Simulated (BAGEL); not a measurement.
# MgHSCl (SMILES [SH][Mg][Cl]) at 4 levels

Wanted: a comparison of 4 runs (B3LYP/6-31G*, B3LYP/cc-pVTZ, PBE0/cc-pVTZ, RI-MP2/cc-pVTZ) of MgHSCl. 

Program for the calculation: BAGEL 1.2.2.

## Step 1: Starting point

MgHSCl: 4 atoms, total charge 0, spin state singlet. SMILES: `[SH][Mg][Cl]`. The shape is that of a PBE0-D4/def2-TZVP optimisation.

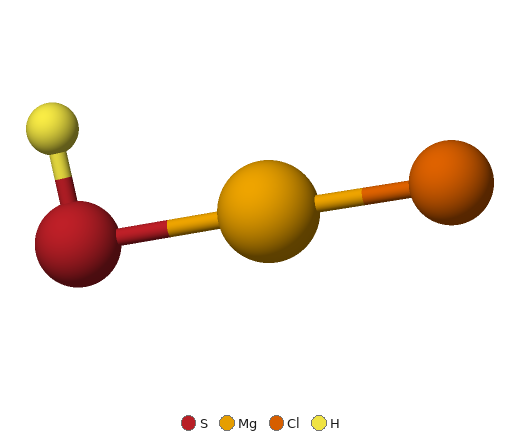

The structure, seen from a chosen angle (sulfur red, magnesium amber, chlorine orange, hydrogen yellow).

## Step 2: A single-point energy at B3LYP/6-31G(d) (density fitting with qzvpp-jkfit, spherical functions) (run 1)

Input file dft.json:

```json
{ "bagel": [

{
  "title": "molecule",
  "basis": "6-31gs.json",
  "df_basis": "qzvpp-jkfit",
  "angstrom": "true",
  "geometry": [
    { "atom": "S", "xyz": [      -0.319800,       1.572300,      -0.514300 ] },
    { "atom": "Mg", "xyz": [      -0.241400,      -0.656200,      -0.055400 ] },
    { "atom": "Cl", "xyz": [      -0.189400,      -2.791200,       0.368500 ] },
    { "atom": "H", "xyz": [       0.806300,       1.814800,       0.180700 ] }
  ]
},

{
  "title": "ks",
  "xc_func": "b3lyp",
  "charge": 0
},

{
  "title": "print",
  "file": "orbitals.molden",
  "orbitals": "true"
}

]}
```

The basis set 6-31G* is read from a file made from the Basis Set Exchange's data (not shown).

Run with:

```sh
BAGEL_NUM_THREADS=1 BAGEL dft.json > dft.out
```

Standard output:

```text
* using 1 threads per process

  ===============================================================
  ===============================================================

  *** Geometry ***

  { "atom" : "S", "xyz" : [     -0.604334,      2.971216,     -0.971886 ] },
  { "atom" : "Mg", "xyz" : [     -0.456180,     -1.240038,     -0.104691 ] },
  { "atom" : "Cl", "xyz" : [     -0.357914,     -5.274604,      0.696364 ] },
  { "atom" : "H", "xyz" : [      1.523686,      3.429475,      0.341474 ] },

  Number of auxiliary basis functions:      386

  Since a DF basis is specified, we compute 2- and 3-index integrals:
    o Being stored without compression. Storage requirement is 0.010 GB

  Number of basis functions:       56
  Number of electrons      :       46

    * METHOD: MOLECULE                             0.10

  *** Kohn-Sham DFT ***

    * Removing 5784 points whose weight is below 1.00e-10
    * Grid points: 53840

  === Nuclear Repulsion ===
   137.0848318548

       - DIIS with orbital gradients will be used.

  === KS iteration (b3lyp / 6-31gs.json) ===
      0      -1050.18424333          0.10998782           0.13
      1      -1050.84850306          0.08900414           0.11
      2      -1056.20494547          0.05929982           0.11
[... 11 lines of this table left out ...]
     14      -1059.18490155          0.00000001           0.11
    * SCF iteration converged.

    * Permanent dipole moment:
           (   -0.264285,    -0.304284,    -0.118414) a.u.

    * METHOD: KS                                   1.79

    * METHOD: PRINT                                0.00

  ===============================================================
```

Run time: 2.2 s. Hardware: 1 thread of Intel Xeon 6975P-C (Granite Rapids), shared host; peak memory 0.19 GiB.

## Step 3: The energy at B3LYP/cc-pVTZ (density fitting with qzvpp-jkfit) (run 2)

Input file input.json:

```json
{ "bagel": [

{
  "title": "molecule",
  "basis": "cc-pvtz.json",
  "df_basis": "qzvpp-jkfit",
  "angstrom": "true",
  "geometry": [
    { "atom": "S", "xyz": [      -0.319800,       1.572300,      -0.514300 ] },
    { "atom": "Mg", "xyz": [      -0.241400,      -0.656200,      -0.055400 ] },
    { "atom": "Cl", "xyz": [      -0.189400,      -2.791200,       0.368500 ] },
    { "atom": "H", "xyz": [       0.806300,       1.814800,       0.180700 ] }
  ]
},

{ "title": "ks", "xc_func": "b3lyp" },

{ "title": "print", "file": "orbitals.molden", "orbitals": "true" }

]}
```

The basis set cc-pVTZ is read from a file made from the Basis Set Exchange's data (not shown).

Run with:

```sh
BAGEL_NUM_THREADS=1 BAGEL input.json > input.out
```

Standard output:

```text
* using 1 threads per process

  ===============================================================
  ===============================================================

  *** Geometry ***

  { "atom" : "S", "xyz" : [     -0.604334,      2.971216,     -0.971886 ] },
  { "atom" : "Mg", "xyz" : [     -0.456180,     -1.240038,     -0.104691 ] },
  { "atom" : "Cl", "xyz" : [     -0.357914,     -5.274604,      0.696364 ] },
  { "atom" : "H", "xyz" : [      1.523686,      3.429475,      0.341474 ] },

  Number of auxiliary basis functions:      386

  Since a DF basis is specified, we compute 2- and 3-index integrals:
    o Being stored without compression. Storage requirement is 0.042 GB

  Number of basis functions:      116
  Number of electrons      :       46

    * METHOD: MOLECULE                             0.15

  *** Kohn-Sham DFT ***

    * Removing 5784 points whose weight is below 1.00e-10
    * Grid points: 53840

  === Nuclear Repulsion ===
   137.0848318548

       - DIIS with orbital gradients will be used.

  === KS iteration (b3lyp / cc-pvtz.json) ===
      0      -1025.10109982          0.07698670           0.24
      1      -1041.13532862          0.13733128           0.23
      2      -1051.58647147          0.06794970           0.25
[... 13 lines of this table left out ...]
     16      -1059.29407965          0.00000000           0.23
    * SCF iteration converged.

    * Permanent dipole moment:
           (   -0.201102,    -0.297452,    -0.078178) a.u.

    * METHOD: KS                                   4.28

    * METHOD: PRINT                                0.01

  ===============================================================
```

Wall time 4.8 s (1 thread of Intel Xeon 6975P-C (Granite Rapids), shared host); peak memory 0.31 GiB.

Run 3 isn't shown in full; the table further down has it.

## Step 4: A single-point energy at RI-MP2/cc-pVTZ (density fitting with qzvpp-jkfit) (run 4)

Input file job.json:

```json
{ "bagel": [

{
  "title": "molecule",
  "basis": "cc-pvtz.json",
  "df_basis": "qzvpp-jkfit",
  "angstrom": "true",
  "geometry": [
    { "atom": "S", "xyz": [   -0.319800,    1.572300,   -0.514300 ] },
    { "atom": "Mg", "xyz": [   -0.241400,   -0.656200,   -0.055400 ] },
    { "atom": "Cl", "xyz": [   -0.189400,   -2.791200,    0.368500 ] },
    { "atom": "H", "xyz": [    0.806300,    1.814800,    0.180700 ] }
  ]
},
{
  "title": "hf"
},
{
  "title": "mp2",
  "ncore": 11
}

]}
```

The basis set cc-pVTZ is read from a file made from the Basis Set Exchange's data (not shown).

Run with:

```sh
BAGEL_NUM_THREADS=1 BAGEL job.json > job.out
```

Standard output:

```text
* using 1 threads per process

  ===============================================================
  ===============================================================

  *** Geometry ***

  { "atom" : "S", "xyz" : [     -0.604334,      2.971216,     -0.971886 ] },
  { "atom" : "Mg", "xyz" : [     -0.456180,     -1.240038,     -0.104691 ] },
  { "atom" : "Cl", "xyz" : [     -0.357914,     -5.274604,      0.696364 ] },
  { "atom" : "H", "xyz" : [      1.523686,      3.429475,      0.341474 ] },

[... 23 lines left out ...]
    * SCF iteration converged.
[... 1 line left out ...]
    * Permanent dipole moment:
[... 2 lines left out ...]
    * METHOD: HF                                   0.85

  *** RHF ***

  === Nuclear Repulsion ===
   137.0848318548

      * DIIS with orbital gradients will be used.

  === RHF iteration (cc-pvtz.json) ===
      0      -1057.40132577          0.00000000           0.05
    * SCF iteration converged.

    * Permanent dipole moment:
           (   -0.229617,    -0.256504,    -0.104447) a.u.

  === DF-MP2 calculation ===

    * freezing 11 orbitals
    * 3-index integral transformation done
    * assembly done

      MP2 correlation energy:   -0.4208353337      0.03

      MP2 total energy:       -1057.8221611010

    * METHOD: MP2                                  0.15

  ===============================================================
```

Wall time 1.4 s (1 thread of Intel Xeon 6975P-C (Granite Rapids), shared host); peak memory 0.12 GiB.

## Step 5: All runs side by side

| run | level | frozen core orbitals | energy (Eh) | dipole moment (D) | HOMO energy (eV) | LUMO energy (eV) | wall time |
| --- | --- | --- | --- | --- | --- | --- | --- |
| 1 | B3LYP/6-31G* (density fitting with qzvpp-jkfit, spherical functions) | – | -1059.184902 | 1.07 | -7.11 | -1.86 | 2.2 s |
| 2 | B3LYP/cc-pVTZ (density fitting with qzvpp-jkfit) | – | -1059.294080 | 0.93 | -7.18 | -1.88 | 4.8 s |
| 3 | PBE0/cc-pVTZ (density fitting with qzvpp-jkfit) | – | -1058.842843 | 0.94 | -7.43 | -1.59 | 5.1 s |
| 4 | RI-MP2/cc-pVTZ (density fitting with qzvpp-jkfit) | 11 | -1057.822161 | – | – | – | 1.4 s |

## Step 6: Outcome

| quantity | value |
| --- | --- |
| run 4: total energy | -1057.82216 Eh |
| run 4: correlation energy (11 core orbitals frozen) | -420.8 mEh |

Over runs 1, 2, 3 the dipole moment (its size) runs from 0.93 D (B3LYP/cc-pVTZ) to 1.07 D (B3LYP/6-31G*). Over runs 1, 2, 3 the HOMO–LUMO gap runs from 5.25 eV (B3LYP/6-31G*) to 5.85 eV (PBE0/cc-pVTZ). The two ends differ in method and basis. Totals of different functionals can't be ranked against each other. All runs together took 14 s, the longest 5.1 s.
